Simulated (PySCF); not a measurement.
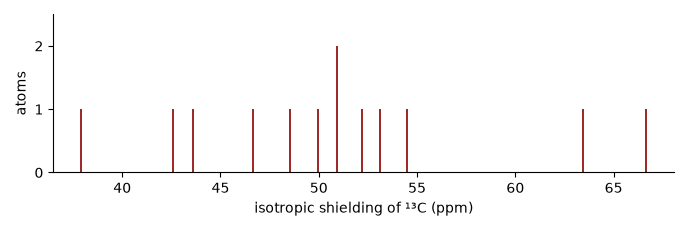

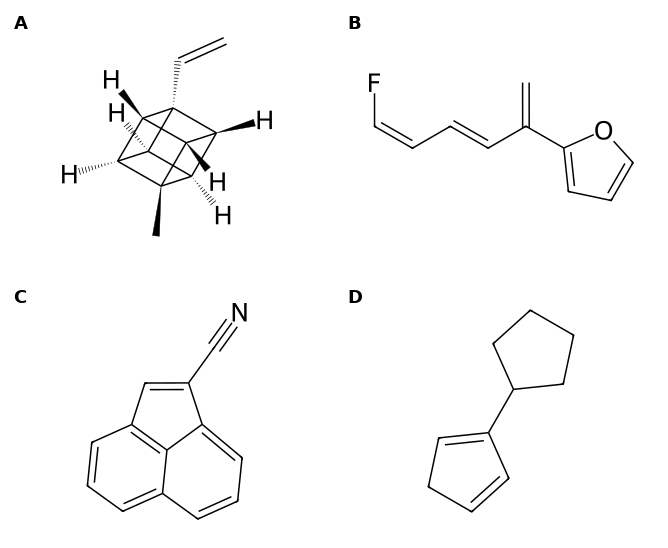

The sticks are computed shieldings of one of the molecules, for one fixed geometry (PBE0-D3(BJ)/def2-SVP) with near-equal lines merged to their mean. Low shielding means a high chemical shift. Method: GIAO PBE0/pcSseg-1 NMR shielding, non-relativistic, gas phase (PySCF 2.14.0).

Which molecule gives this pattern?

C, `N#CC1=Cc2cccc3cccc1c23`. Its 13 C atoms give lines at 37.9, 42.6, 43.6, 46.7, 48.5, 50.0, 50.9 (2 atoms), 52.2, 53.1, 54.5, 63.5, 66.6 ppm.

Cost: 4 timed runs behind this (PBE0/pcSseg-1 NMR shielding; inputs of 21 to 24 atoms) took 72 s to 1.9 min of wall time each, on one thread of various Arm Neoverse processors. The hosts were shared with other jobs.
